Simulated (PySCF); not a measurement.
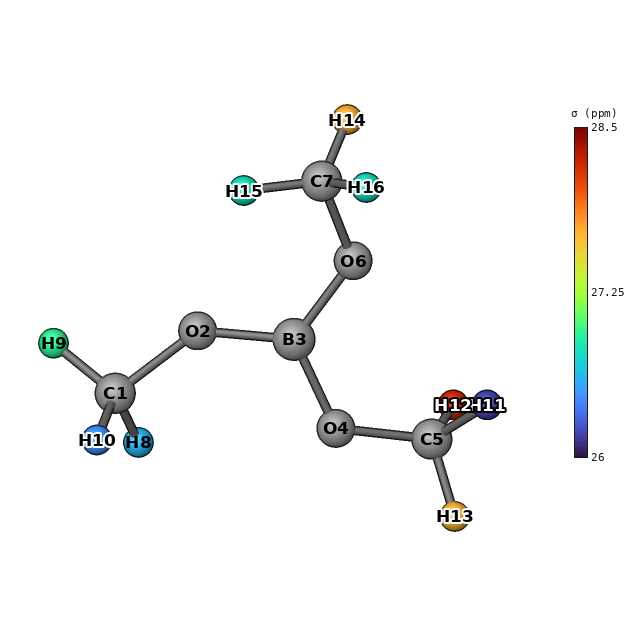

Atoms are coloured by their isotropic NMR shieldings (H only, the others grey). Geometry: a frame of a GFN2-xTB molecular-dynamics simulation, not a minimum. Method: GIAO PBE0/pcSseg-1 NMR shielding, non-relativistic, gas phase (PySCF 2.14.0).

Give the isotropic NMR shieldings of the H atoms atom by atom.

```json
{"atom": "H8", "σ (ppm)": "26.61"}
{"atom": "H9", "σ (ppm)": "26.94"}
{"atom": "H10", "σ (ppm)": "26.48"}
{"atom": "H11", "σ (ppm)": "26.19"}
{"atom": "H12", "σ (ppm)": "28.20"}
{"atom": "H13", "σ (ppm)": "27.68"}
{"atom": "H14", "σ (ppm)": "27.70"}
{"atom": "H15", "σ (ppm)": "26.82"}
{"atom": "H16", "σ (ppm)": "26.79"}
```

Time and hardware: the PBE0/pcSseg-1 NMR shielding run behind this (16 atoms in its input) took 51 s (wall time) on one thread (processor not recorded).
